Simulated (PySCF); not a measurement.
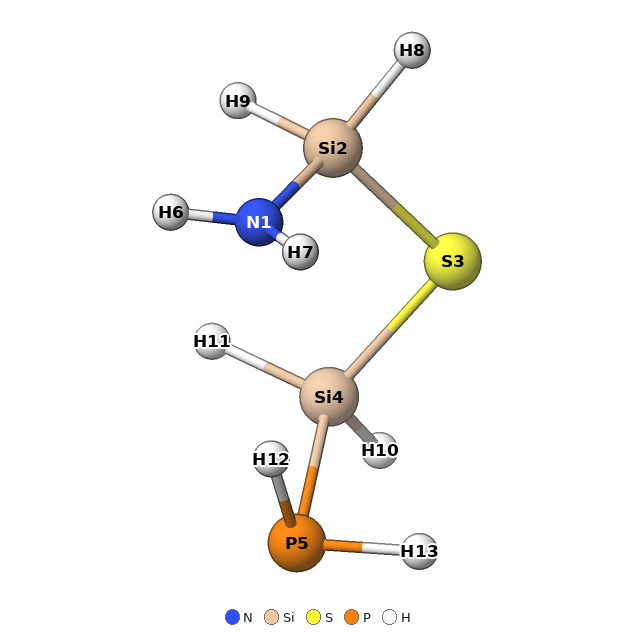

Computed geometry: PBE0-D3(BJ)/def2-SVP optimisation. No frequency run is at hand to confirm it as a minimum. Method: delta-SCF UKS HF, pcX-2 on the ionised atom, pcseg-1 elsewhere, spin-free X2C (PySCF 2.14.0).

Give the core-electron binding energies (to vacuum; p and d levels without spin–orbit splitting) of N1 1s, Si2 1s, Si2 2p, S3 1s, S3 2p, Si4 1s, Si4 2p, P5 1s, P5 2p.

```tsv
atom	level	binding energy (eV)
N1	1s	404.6
Si2	1s	1848.4
Si2	2p	107.2
S3	1s	2477.0
S3	2p	168.2
Si4	1s	1847.7
Si4	2p	106.7
P5	1s	2150.6
P5	2p	135.9
```

Time and hardware: the PySCF run behind this (13 atoms in its input) needed 98 s of wall time on one thread of Arm Neoverse N1, with a peak memory of 0.74 GiB. The host was shared, so the time is rough.
